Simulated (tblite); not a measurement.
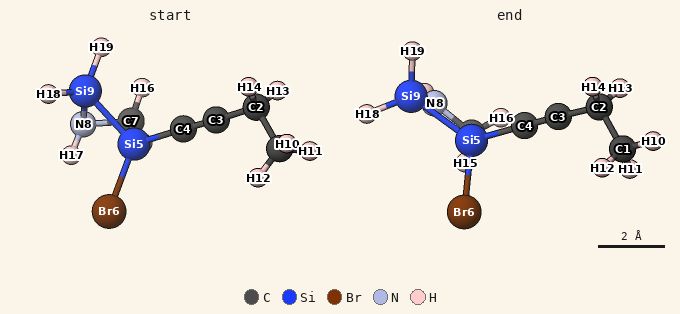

The structure of C5H10BrNSi2 before (left) and after (right) a relaxation, at one scale.

The picture is a ball-and-stick view, seen at a tilt.

These are results of GFN2-xTB geometry optimisation, gas phase in tblite 0.8.0, not measurements. 

Q: Summarise the run.

A: After 134 geometry steps the energy has fallen by 56.2 kcal/mol. H17 moves most after the best rigid fit: 2.28 Å. Largest moves by element: H 2.28 Å, N 0.73 Å, Br 0.69 Å, Si 0.46 Å, C 0.37 Å. Among the contacts that change: C7–Si9 2.306 → 2.641 Å, Si5–Si9 2.209 → 2.324 Å, Si5–C7 1.839 → 1.928 Å, N8–Si9 1.778 → 1.716 Å. Among the angles between lasting bonds that change: C7–N8–Si9 89.9° → 112.3°, Si9–N8–H17 113.4° → 130.0°, C4–Si5–Si9 113.6° → 128.9°. Among other motions, torsion angles change about C1–C2 by about 50°, Si5–Si9 by about 45°.

Run time: the GFN2-xTB geometry optimisation behind this (19 atoms in its input) took 1.7 s of wall time on one thread of Arm Neoverse V1, with a peak memory of 0.18 GiB. The host was shared with other jobs, which can slow a run.
